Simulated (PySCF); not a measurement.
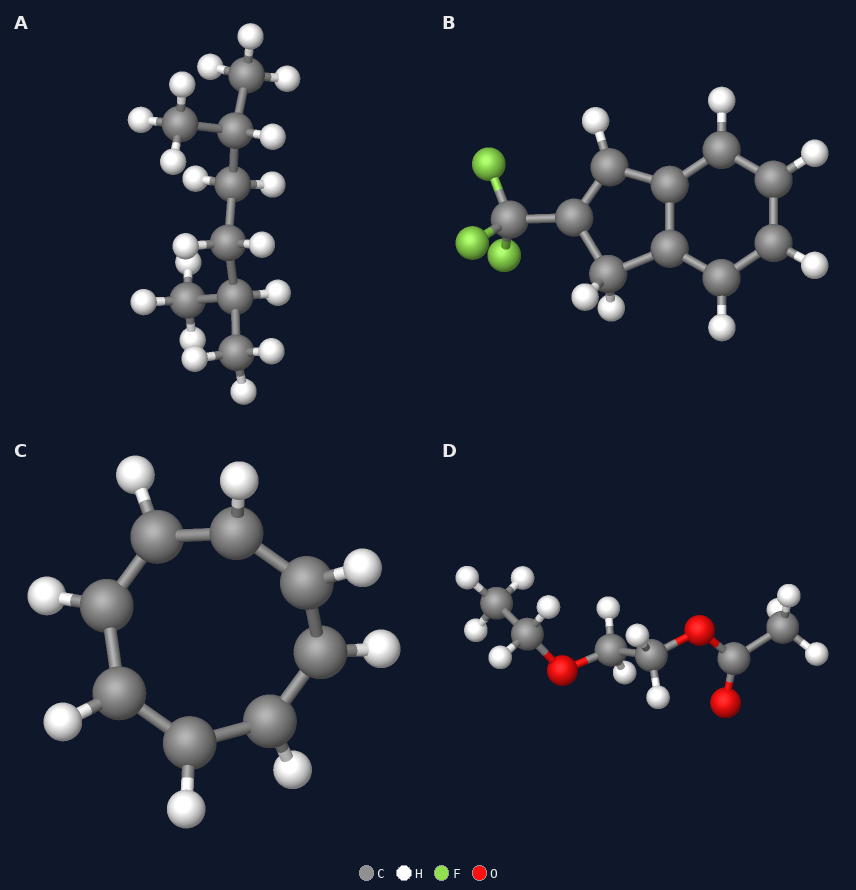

(Drawn from a calculation with PySCF.)

### Which panel belongs to which SMILES?
(1) C1=C\C=C/C=C\C=C/1
(2) CCOCCOC(C)=O
(3) CC(C)CCC(C)C
(4) FC(F)(F)C1=Cc2ccccc2C1

A is (3), B is (4), C is (1), D is (2).

Timing: 4 timed runs behind this (inputs of 16 to 26 atoms) took 1.7 to 21 min of wall time each, on one thread (processor not recorded).
